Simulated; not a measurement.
Run report: SiH5Cl, molecular dynamics (part 1 of 4)

SiH5Cl, computed with RKS revPBE-D4/def2-SVP.

It belongs to a series of runs on one base structure; here: dynamics from the highest image of the converged band.

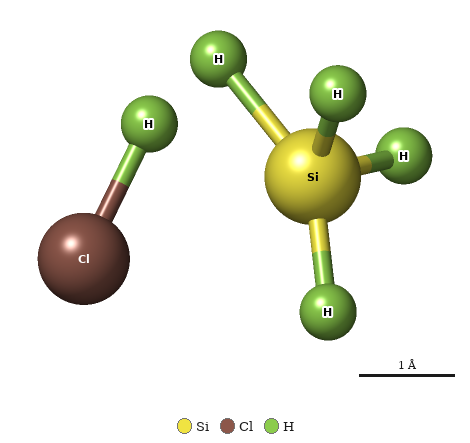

**Figure 1.** The starting structure (ball-and-stick view, seen at a tilt).

Key numbers:

```tsv
quantity	value
outcome	finished
mean temperature over the second half	2264 K
trajectory	200 steps, 100 fs
ensemble	nve
temperature in the input	300.0 K
time step	0.5 fs
potential energy (last step)	−20470.9567 eV
mean-field energy (last step)	−20470.7692 eV
largest force (length of the vector) (last step)	1.430 eV/Å
hardware	1 thread of Arm Neoverse V1, 24 GiB of memory available, shared host
wall time	3.8 min
peak memory	0.086 GiB
```

Remarks:

So short a trajectory is not equilibrated.

Input file:
```yaml
crystal:
  periodic: [false, false, false]
  atoms:
    - { symbol: Si, position_ang: [-0.199305, 0.0, -0.075039] }
    - { symbol: Cl, position_ang: [-0.037003, 0.0, 2.524233] }
    - { symbol: H, position_ang: [1.295893, 0.0, 0.07469] }
    - { symbol: H, position_ang: [-0.571437, 1.259657, -0.805654] }
    - { symbol: H, position_ang: [-0.571437, -1.259657, -0.805654] }
    - { symbol: H, position_ang: [-1.750211, 0.0, 0.646595] }
    - { symbol: H, position_ang: [-1.273199, 0.0, 1.523531] }
basis:
  gaussian: { orbitals: def2-SVP }
hamiltonian:
  xc: revpbe
  dispersion: d4
md:
  timestep: 0.5
  n_steps: 200
  ensemble: nve
  temperature: 300.0
  initial_velocities: maxwell_boltzmann
  seed: 9805
```

Run as:
```bash
dft run input.yaml --threads 1 --pin off --max-ram 2048MiB --backend cpu --events-out ev --progress --plain --runs-dir out
```

Log:
```
Engine: dft, aarch64-unknown-linux-gnu
Functional definition: revPBE
  parameter kappa = 1.245
  parameter beta = 0.06672455060314922
  exchange = pbe_x(kappa = kappa, mu = beta*pi^2/3)
  correlation = pbe_c(beta = beta)
681 factors; their error is unknown
mean field evaluation 1: about -20468.8139 eV, gradient 1.3e1 eV
mean field evaluation 2: about -20469.2741 eV, gradient 6.4e0 eV
mean field evaluation 4: about -20469.3897 eV, gradient 8.1e-1 eV
mean field evaluation 8: about -20469.3419 eV, gradient 1.2e-1 eV
mean field evaluation 16: about -20469.3420 eV, gradient 9.3e-6 eV
mean field -20469.34197387 eV, -752.2344429214 hartree, gradient 9.3e-6 eV, S^2 0.000000; 0 other end points of the search recorded, 0 dependent functions left out
the calculation of the forces begins
reference -20469.34200918 eV, -752.2344442191 hartree; 18, 18 occupied and 43, 43 virtual orbitals, 681 factors
md step     0: t =     0.00 fs  T =   300.0 K  F+E_penalty+E_count = -20469.68824735 eV  E_kin = 0.193890 eV  conserved = -20469.49435735 eV  (26 SCF iters)
these checks for a lower state are left out or cut short: starts, cluster_reference, orbital_swaps, neighbouring_geometries, increment
681 factors; their error is unknown
mean field -20469.33962709 eV, -752.2343566787 hartree, gradient 9.5e-6 eV, S^2 0.000000; 0 other end points of the search recorded, 0 dependent functions left out
the calculation of the forces begins
reference -20469.33966241 eV, -752.2343579770 hartree; 18, 18 occupied and 43, 43 virtual orbitals, 681 factors
md step     1: t =     0.50 fs  T =   295.3 K  F+E_penalty+E_count = -20469.68518595 eV  E_kin = 0.190868 eV  conserved = -20469.49431761 eV  (28 SCF iters, 3 dispersion substeps)
[... from here on the SCF iterations and repeated set-up lines of each step are left out, up to the last step ...]
md step     2: t =     1.00 fs  T =   282.0 K  F+E_penalty+E_count = -20469.67648847 eV  E_kin = 0.182252 eV  conserved = -20469.49423621 eV  (28 SCF iters, 3 dispersion substeps)
md step     3: t =     1.50 fs  T =   261.9 K  F+E_penalty+E_count = -20469.66337564 eV  E_kin = 0.169246 eV  conserved = -20469.49413002 eV  (28 SCF iters, 3 dispersion substeps)
md step     4: t =     2.00 fs  T =   237.4 K  F+E_penalty+E_count = -20469.64747617 eV  E_kin = 0.153461 eV  conserved = -20469.49401531 eV  (29 SCF iters, 3 dispersion substeps)
md step     5: t =     2.50 fs  T =   211.5 K  F+E_penalty+E_count = -20469.63057692 eV  E_kin = 0.136672 eV  conserved = -20469.49390540 eV  (28 SCF iters, 3 dispersion substeps)
md step     6: t =     3.00 fs  T =   186.6 K  F+E_penalty+E_count = -20469.61440605 eV  E_kin = 0.120596 eV  conserved = -20469.49381041 eV  (28 SCF iters, 3 dispersion substeps)
md step     7: t =     3.50 fs  T =   165.1 K  F+E_penalty+E_count = -20469.60046275 eV  E_kin = 0.106725 eV  conserved = -20469.49373803 eV  (28 SCF iters, 3 dispersion substeps)
md step     8: t =     4.00 fs  T =   148.8 K  F+E_penalty+E_count = -20469.58989326 eV  E_kin = 0.096200 eV  conserved = -20469.49369287 eV  (29 SCF iters, 3 dispersion substeps)
md step     9: t =     4.50 fs  T =   138.8 K  F+E_penalty+E_count = -20469.58341249 eV  E_kin = 0.089735 eV  conserved = -20469.49367734 eV  (28 SCF iters, 3 dispersion substeps)
md step    10: t =     5.00 fs  T =   135.5 K  F+E_penalty+E_count = -20469.58126320 eV  E_kin = 0.087572 eV  conserved = -20469.49369164 eV  (28 SCF iters, 3 dispersion substeps)
md step    11: t =     5.50 fs  T =   138.4 K  F+E_penalty+E_count = -20469.58321094 eV  E_kin = 0.089477 eV  conserved = -20469.49373416 eV  (28 SCF iters, 3 dispersion substeps)
md step    12: t =     6.00 fs  T =   146.6 K  F+E_penalty+E_count = -20469.58857282 eV  E_kin = 0.094772 eV  conserved = -20469.49380126 eV  (28 SCF iters, 3 dispersion substeps)
md step    13: t =     6.50 fs  T =   158.4 K  F+E_penalty+E_count = -20469.59628238 eV  E_kin = 0.102396 eV  conserved = -20469.49388615 eV  (28 SCF iters, 3 dispersion substeps)
md step    14: t =     7.00 fs  T =   171.8 K  F+E_penalty+E_count = -20469.60499704 eV  E_kin = 0.111017 eV  conserved = -20469.49397988 eV  (28 SCF iters, 3 dispersion substeps)
md step    15: t =     7.50 fs  T =   184.4 K  F+E_penalty+E_count = -20469.61324691 eV  E_kin = 0.119176 eV  conserved = -20469.49407085 eV  (28 SCF iters, 3 dispersion substeps)
md step    16: t =     8.00 fs  T =   194.2 K  F+E_penalty+E_count = -20469.61962527 eV  E_kin = 0.125479 eV  conserved = -20469.49414593 eV  (28 SCF iters, 3 dispersion substeps)
md step    17: t =     8.50 fs  T =   199.3 K  F+E_penalty+E_count = -20469.62300323 eV  E_kin = 0.128814 eV  conserved = -20469.49418900 eV  (28 SCF iters, 3 dispersion substeps)
md step    18: t =     9.00 fs  T =   198.9 K  F+E_penalty+E_count = -20469.62275504 eV  E_kin = 0.128565 eV  conserved = -20469.49418974 eV  (24 SCF iters, 3 dispersion substeps)
md step    19: t =     9.50 fs  T =   193.1 K  F+E_penalty+E_count = -20469.61893112 eV  E_kin = 0.124789 eV  conserved = -20469.49414231 eV  (28 SCF iters, 3 dispersion substeps)
md step    20: t =    10.00 fs  T =   183.0 K  F+E_penalty+E_count = -20469.61234105 eV  E_kin = 0.118291 eV  conserved = -20469.49404980 eV  (27 SCF iters, 3 dispersion substeps)
md step    21: t =    10.50 fs  T =   171.1 K  F+E_penalty+E_count = -20469.60448903 eV  E_kin = 0.110562 eV  conserved = -20469.49392675 eV  (28 SCF iters, 3 dispersion substeps)
md step    22: t =    11.00 fs  T =   160.2 K  F+E_penalty+E_count = -20469.59733531 eV  E_kin = 0.103537 eV  conserved = -20469.49379822 eV  (28 SCF iters, 3 dispersion substeps)
md step    23: t =    11.50 fs  T =   153.5 K  F+E_penalty+E_count = -20469.59290556 eV  E_kin = 0.099212 eV  conserved = -20469.49369401 eV  (27 SCF iters, 3 dispersion substeps)
md step    24: t =    12.00 fs  T =   153.5 K  F+E_penalty+E_count = -20469.59283195 eV  E_kin = 0.099192 eV  conserved = -20469.49364014 eV  (27 SCF iters, 3 dispersion substeps)
md step    25: t =    12.50 fs  T =   161.4 K  F+E_penalty+E_count = -20469.59795417 eV  E_kin = 0.104303 eV  conserved = -20469.49365075 eV  (28 SCF iters, 3 dispersion substeps)
md step    26: t =    13.00 fs  T =   177.0 K  F+E_penalty+E_count = -20469.60810694 eV  E_kin = 0.114384 eV  conserved = -20469.49372259 eV  (28 SCF iters, 3 dispersion substeps)
md step    27: t =    13.50 fs  T =   198.6 K  F+E_penalty+E_count = -20469.62216967 eV  E_kin = 0.128333 eV  conserved = -20469.49383626 eV  (27 SCF iters, 3 dispersion substeps)
md step    28: t =    14.00 fs  T =   223.4 K  F+E_penalty+E_count = -20469.63836091 eV  E_kin = 0.144398 eV  conserved = -20469.49396256 eV  (27 SCF iters, 3 dispersion substeps)
md step    29: t =    14.50 fs  T =   248.5 K  F+E_penalty+E_count = -20469.65468134 eV  E_kin = 0.160608 eV  conserved = -20469.49407359 eV  (28 SCF iters, 3 dispersion substeps)
md step    30: t =    15.00 fs  T =   271.1 K  F+E_penalty+E_count = -20469.66936059 eV  E_kin = 0.175213 eV  conserved = -20469.49414714 eV  (28 SCF iters, 3 dispersion substeps)
md step    31: t =    15.50 fs  T =   289.4 K  F+E_penalty+E_count = -20469.68120082 eV  E_kin = 0.187028 eV  conserved = -20469.49417299 eV  (28 SCF iters, 3 dispersion substeps)
md step    32: t =    16.00 fs  T =   302.6 K  F+E_penalty+E_count = -20469.68974612 eV  E_kin = 0.195593 eV  conserved = -20469.49415321 eV  (28 SCF iters, 3 dispersion substeps)
md step    33: t =    16.50 fs  T =   311.3 K  F+E_penalty+E_count = -20469.69527480 eV  E_kin = 0.201180 eV  conserved = -20469.49409481 eV  (28 SCF iters, 3 dispersion substeps)
md step    34: t =    17.00 fs  T =   316.7 K  F+E_penalty+E_count = -20469.69867136 eV  E_kin = 0.204659 eV  conserved = -20469.49401211 eV  (29 SCF iters, 3 dispersion substeps)
md step    35: t =    17.50 fs  T =   320.7 K  F+E_penalty+E_count = -20469.70121730 eV  E_kin = 0.207298 eV  conserved = -20469.49391971 eV  (28 SCF iters, 3 dispersion substeps)
md step    36: t =    18.00 fs  T =   325.8 K  F+E_penalty+E_count = -20469.70436845 eV  E_kin = 0.210539 eV  conserved = -20469.49382982 eV  (25 SCF iters, 3 dispersion substeps)
md step    37: t =    18.50 fs  T =   333.9 K  F+E_penalty+E_count = -20469.70955532 eV  E_kin = 0.215803 eV  conserved = -20469.49375248 eV  (28 SCF iters, 3 dispersion substeps)
md step    38: t =    19.00 fs  T =   347.1 K  F+E_penalty+E_count = -20469.71802198 eV  E_kin = 0.224328 eV  conserved = -20469.49369421 eV  (28 SCF iters, 3 dispersion substeps)
md step    39: t =    19.50 fs  T =   366.8 K  F+E_penalty+E_count = -20469.73071364 eV  E_kin = 0.237054 eV  conserved = -20469.49365931 eV  (27 SCF iters, 3 dispersion substeps)
md step    40: t =    20.00 fs  T =   393.9 K  F+E_penalty+E_count = -20469.74820528 eV  E_kin = 0.254555 eV  conserved = -20469.49364986 eV  (26 SCF iters, 3 dispersion substeps)
md step    41: t =    20.50 fs  T =   428.6 K  F+E_penalty+E_count = -20469.77066557 eV  E_kin = 0.276999 eV  conserved = -20469.49366658 eV  (27 SCF iters, 3 dispersion substeps)
md step    42: t =    21.00 fs  T =   470.6 K  F+E_penalty+E_count = -20469.79784657 eV  E_kin = 0.304138 eV  conserved = -20469.49370904 eV  (27 SCF iters, 3 dispersion substeps)
md step    43: t =    21.50 fs  T =   518.8 K  F+E_penalty+E_count = -20469.82909431 eV  E_kin = 0.335318 eV  conserved = -20469.49377600 eV  (26 SCF iters, 3 dispersion substeps)
md step    44: t =    22.00 fs  T =   571.7 K  F+E_penalty+E_count = -20469.86337786 eV  E_kin = 0.369514 eV  conserved = -20469.49386413 eV  (25 SCF iters, 3 dispersion substeps)
md step    45: t =    22.50 fs  T =   627.2 K  F+E_penalty+E_count = -20469.89934528 eV  E_kin = 0.405377 eV  conserved = -20469.49396870 eV  (25 SCF iters, 3 dispersion substeps)
md step    46: t =    23.00 fs  T =   682.9 K  F+E_penalty+E_count = -20469.93541193 eV  E_kin = 0.441330 eV  conserved = -20469.49408189 eV  (25 SCF iters, 3 dispersion substeps)
md step    47: t =    23.50 fs  T =   736.0 K  F+E_penalty+E_count = -20469.96989666 eV  E_kin = 0.475706 eV  conserved = -20469.49419084 eV  (25 SCF iters, 3 dispersion substeps)
md step    48: t =    24.00 fs  T =   784.4 K  F+E_penalty+E_count = -20470.00122054 eV  E_kin = 0.506941 eV  conserved = -20469.49427921 eV  (25 SCF iters, 3 dispersion substeps)
md step    49: t =    24.50 fs  T =   826.0 K  F+E_penalty+E_count = -20470.02816459 eV  E_kin = 0.533837 eV  conserved = -20469.49432719 eV  (25 SCF iters, 3 dispersion substeps)
md step    50: t =    25.00 fs  T =   860.1 K  F+E_penalty+E_count = -20470.05017103 eV  E_kin = 0.555856 eV  conserved = -20469.49431457 eV  (25 SCF iters, 3 dispersion substeps)
md step    51: t =    25.50 fs  T =   887.2 K  F+E_penalty+E_count = -20470.06763512 eV  E_kin = 0.573408 eV  conserved = -20469.49422760 eV  (25 SCF iters, 3 dispersion substeps)
md step    52: t =    26.00 fs  T =   909.8 K  F+E_penalty+E_count = -20470.08209243 eV  E_kin = 0.588025 eV  conserved = -20469.49406784 eV  (25 SCF iters, 3 dispersion substeps)
md step    53: t =    26.50 fs  T =   931.9 K  F+E_penalty+E_count = -20470.09617468 eV  E_kin = 0.602316 eV  conserved = -20469.49385819 eV  (25 SCF iters, 3 dispersion substeps)
md step    54: t =    27.00 fs  T =   958.7 K  F+E_penalty+E_count = -20470.11322806 eV  E_kin = 0.619581 eV  conserved = -20469.49364687 eV  (25 SCF iters, 3 dispersion substeps)
md step    55: t =    27.50 fs  T =   995.0 K  F+E_penalty+E_count = -20470.13656409 eV  E_kin = 0.643066 eV  conserved = -20469.49349840 eV  (24 SCF iters, 3 dispersion substeps)
md step    56: t =    28.00 fs  T =  1044.4 K  F+E_penalty+E_count = -20470.16848625 eV  E_kin = 0.675014 eV  conserved = -20469.49347181 eV  (22 SCF iters, 3 dispersion substeps)
md step    57: t =    28.50 fs  T =  1107.6 K  F+E_penalty+E_count = -20470.20941346 eV  E_kin = 0.715818 eV  conserved = -20469.49359498 eV  (25 SCF iters, 3 dispersion substeps)
md step    58: t =    29.00 fs  T =  1181.5 K  F+E_penalty+E_count = -20470.25748136 eV  E_kin = 0.763633 eV  conserved = -20469.49384797 eV  (25 SCF iters, 3 dispersion substeps)
md step    59: t =    29.50 fs  T =  1260.5 K  F+E_penalty+E_count = -20470.30885943 eV  E_kin = 0.814692 eV  conserved = -20469.49416791 eV  (25 SCF iters, 3 dispersion substeps)
md step    60: t =    30.00 fs  T =  1337.2 K  F+E_penalty+E_count = -20470.35871109 eV  E_kin = 0.864238 eV  conserved = -20469.49447265 eV  (25 SCF iters, 3 dispersion substeps)
md step    61: t =    30.50 fs  T =  1404.5 K  F+E_penalty+E_count = -20470.40244045 eV  E_kin = 0.907749 eV  conserved = -20469.49469110 eV  (25 SCF iters, 3 dispersion substeps)
md step    62: t =    31.00 fs  T =  1457.5 K  F+E_penalty+E_count = -20470.43677955 eV  E_kin = 0.941994 eV  conserved = -20469.49478599 eV  (25 SCF iters, 3 dispersion substeps)
md step    63: t =    31.50 fs  T =  1494.1 K  F+E_penalty+E_count = -20470.46039406 eV  E_kin = 0.965642 eV  conserved = -20469.49475212 eV  (25 SCF iters, 3 dispersion substeps)
md step    64: t =    32.00 fs  T =  1515.3 K  F+E_penalty+E_count = -20470.47395190 eV  E_kin = 0.979336 eV  conserved = -20469.49461572 eV  (25 SCF iters, 3 dispersion substeps)
md step    65: t =    32.50 fs  T =  1524.6 K  F+E_penalty+E_count = -20470.47974202 eV  E_kin = 0.985327 eV  conserved = -20469.49441526 eV  (25 SCF iters, 3 dispersion substeps)
md step    66: t =    33.00 fs  T =  1527.0 K  F+E_penalty+E_count = -20470.48106258 eV  E_kin = 0.986869 eV  conserved = -20469.49419406 eV  (25 SCF iters, 3 dispersion substeps)
md step    67: t =    33.50 fs  T =  1528.0 K  F+E_penalty+E_count = -20470.48154307 eV  E_kin = 0.987553 eV  conserved = -20469.49399055 eV  (25 SCF iters, 3 dispersion substeps)
md step    68: t =    34.00 fs  T =  1532.9 K  F+E_penalty+E_count = -20470.48453293 eV  E_kin = 0.990699 eV  conserved = -20469.49383390 eV  (25 SCF iters, 3 dispersion substeps)
md step    69: t =    34.50 fs  T =  1545.5 K  F+E_penalty+E_count = -20470.49262260 eV  E_kin = 0.998879 eV  conserved = -20469.49374379 eV  (25 SCF iters, 3 dispersion substeps)
md step    70: t =    35.00 fs  T =  1568.3 K  F+E_penalty+E_count = -20470.50732145 eV  E_kin = 1.013592 eV  conserved = -20469.49372959 eV  (25 SCF iters, 3 dispersion substeps)
md step    71: t =    35.50 fs  T =  1601.6 K  F+E_penalty+E_count = -20470.52890606 eV  E_kin = 1.035116 eV  conserved = -20469.49378962 eV  (24 SCF iters, 3 dispersion substeps)
md step    72: t =    36.00 fs  T =  1644.0 K  F+E_penalty+E_count = -20470.55644874 eV  E_kin = 1.062538 eV  conserved = -20469.49391098 eV  (24 SCF iters, 3 dispersion substeps)
md step    73: t =    36.50 fs  T =  1692.7 K  F+E_penalty+E_count = -20470.58803215 eV  E_kin = 1.093963 eV  conserved = -20469.49406865 eV  (24 SCF iters, 3 dispersion substeps)
md step    74: t =    37.00 fs  T =  1743.6 K  F+E_penalty+E_count = -20470.62114793 eV  E_kin = 1.126919 eV  conserved = -20469.49422890 eV  (23 SCF iters, 3 dispersion substeps)
md step    75: t =    37.50 fs  T =  1793.1 K  F+E_penalty+E_count = -20470.65323207 eV  E_kin = 1.158877 eV  conserved = -20469.49435517 eV  (25 SCF iters, 3 dispersion substeps)
md step    76: t =    38.00 fs  T =  1837.9 K  F+E_penalty+E_count = -20470.68223395 eV  E_kin = 1.187814 eV  conserved = -20469.49442011 eV  (25 SCF iters, 3 dispersion substeps)
md step    77: t =    38.50 fs  T =  1876.3 K  F+E_penalty+E_count = -20470.70704279 eV  E_kin = 1.212628 eV  conserved = -20469.49441467 eV  (25 SCF iters, 3 dispersion substeps)
md step    78: t =    39.00 fs  T =  1908.2 K  F+E_penalty+E_count = -20470.72760315 eV  E_kin = 1.233243 eV  conserved = -20469.49436052 eV  (25 SCF iters, 3 dispersion substeps)
md step    79: t =    39.50 fs  T =  1934.6 K  F+E_penalty+E_count = -20470.74461238 eV  E_kin = 1.250316 eV  conserved = -20469.49429674 eV  (24 SCF iters, 3 dispersion substeps)
md step    80: t =    40.00 fs  T =  1956.8 K  F+E_penalty+E_count = -20470.75893898 eV  E_kin = 1.264678 eV  conserved = -20469.49426122 eV  (24 SCF iters, 3 dispersion substeps)
md step    81: t =    40.50 fs  T =  1975.6 K  F+E_penalty+E_count = -20470.77106614 eV  E_kin = 1.276799 eV  conserved = -20469.49426750 eV  (24 SCF iters, 3 dispersion substeps)
md step    82: t =    41.00 fs  T =  1990.7 K  F+E_penalty+E_count = -20470.78089846 eV  E_kin = 1.286603 eV  conserved = -20469.49429524 eV  (24 SCF iters, 3 dispersion substeps)
md step    83: t =    41.50 fs  T =  2001.8 K  F+E_penalty+E_count = -20470.78805568 eV  E_kin = 1.293751 eV  conserved = -20469.49430426 eV  (24 SCF iters, 3 dispersion substeps)
md step    84: t =    42.00 fs  T =  2008.7 K  F+E_penalty+E_count = -20470.79245658 eV  E_kin = 1.298195 eV  conserved = -20469.49426184 eV  (24 SCF iters, 3 dispersion substeps)
md step    85: t =    42.50 fs  T =  2012.5 K  F+E_penalty+E_count = -20470.79480915 eV  E_kin = 1.300648 eV  conserved = -20469.49416085 eV  (24 SCF iters, 3 dispersion substeps)
md step    86: t =    43.00 fs  T =  2015.6 K  F+E_penalty+E_count = -20470.79670987 eV  E_kin = 1.302685 eV  conserved = -20469.49402496 eV  (24 SCF iters, 3 dispersion substeps)
md step    87: t =    43.50 fs  T =  2021.3 K  F+E_penalty+E_count = -20470.80028965 eV  E_kin = 1.306394 eV  conserved = -20469.49389565 eV  (24 SCF iters, 3 dispersion substeps)
md step    88: t =    44.00 fs  T =  2032.8 K  F+E_penalty+E_count = -20470.80758861 eV  E_kin = 1.313775 eV  conserved = -20469.49381320 eV  (25 SCF iters, 3 dispersion substeps)
md step    89: t =    44.50 fs  T =  2051.9 K  F+E_penalty+E_count = -20470.81993871 eV  E_kin = 1.326137 eV  conserved = -20469.49380163 eV  (24 SCF iters, 3 dispersion substeps)
md step    90: t =    45.00 fs  T =  2079.1 K  F+E_penalty+E_count = -20470.83758385 eV  E_kin = 1.343721 eV  conserved = -20469.49386316 eV  (24 SCF iters, 3 dispersion substeps)
md step    91: t =    45.50 fs  T =  2113.0 K  F+E_penalty+E_count = -20470.85963052 eV  E_kin = 1.365650 eV  conserved = -20469.49398053 eV  (25 SCF iters, 3 dispersion substeps)
md step    92: t =    46.00 fs  T =  2151.0 K  F+E_penalty+E_count = -20470.88428833 eV  E_kin = 1.390161 eV  conserved = -20469.49412779 eV  (25 SCF iters, 3 dispersion substeps)
md step    93: t =    46.50 fs  T =  2189.4 K  F+E_penalty+E_count = -20470.90926336 eV  E_kin = 1.414986 eV  conserved = -20469.49427717 eV  (22 SCF iters, 3 dispersion substeps)
md step    94: t =    47.00 fs  T =  2224.6 K  F+E_penalty+E_count = -20470.93217570 eV  E_kin = 1.437768 eV  conserved = -20469.49440804 eV  (25 SCF iters, 3 dispersion substeps)
md step    95: t =    47.50 fs  T =  2253.4 K  F+E_penalty+E_count = -20470.95090150 eV  E_kin = 1.456398 eV  conserved = -20469.49450372 eV  (24 SCF iters, 3 dispersion substeps)
md step    96: t =    48.00 fs  T =  2273.4 K  F+E_penalty+E_count = -20470.96383979 eV  E_kin = 1.469286 eV  conserved = -20469.49455338 eV  (24 SCF iters, 3 dispersion substeps)
md step    97: t =    48.50 fs  T =  2283.1 K  F+E_penalty+E_count = -20470.97011839 eV  E_kin = 1.475573 eV  conserved = -20469.49454498 eV  (24 SCF iters, 3 dispersion substeps)
md step    98: t =    49.00 fs  T =  2282.7 K  F+E_penalty+E_count = -20470.96978510 eV  E_kin = 1.475317 eV  conserved = -20469.49446857 eV  (24 SCF iters, 3 dispersion substeps)
md step    99: t =    49.50 fs  T =  2273.9 K  F+E_penalty+E_count = -20470.96395560 eV  E_kin = 1.469633 eV  conserved = -20469.49432295 eV  (24 SCF iters, 3 dispersion substeps)
```
